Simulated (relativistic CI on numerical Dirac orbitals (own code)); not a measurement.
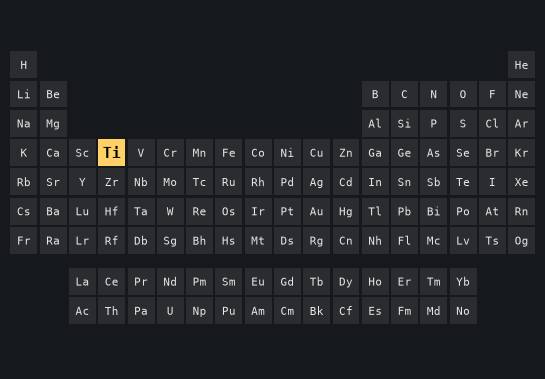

*The place of titanium in the periodic table.*

# Relativistic CI calculation, with input and output: Ti²⁺

- system: Ti²⁺.
- method: Dirac-Coulomb-Breit CI, KLI orbitals optimised for each configuration, model QED (radiative potential, 1s self-energy scaled to tabulated hydrogen-like ionisation energies), numerical settings as typed (relativistic CI on numerical Dirac orbitals, in-house)

### Input file
```
atom Ti  Z=22  charge=2  electrons=20
nucleus A=48  rms_radius_fm=3.5921
hamiltonian dirac-coulomb  breit=on  qed=on  c_scale=1
orbitals kli  potential=per-configuration
slater_scale 1
correlation none
mixing on
grid step=0.0125 r_max=49.7
scf mixing=0.4 start=green max_iterations=72 tolerance=2e-08 node_fill=0.05
configurations
  [Ar] 3d2
  [Ar] 3d 4s
  [Ar] 3d 4p
  [Ar] 3d2
end
```

Hardware: 1 CPU thread, shared host.

The run was one of a batch that the task file lists, launched with:
```bash
python <driver script> task.json out
```

The program writes its results to a structured record and prints no log; tables and figures of this report are taken from that record.

### Outcome

- outcome: refused by the program

### Diagnosis

The input is odd on purpose: configuration. The program refused the input; the driver noted: a configuration is listed twice.
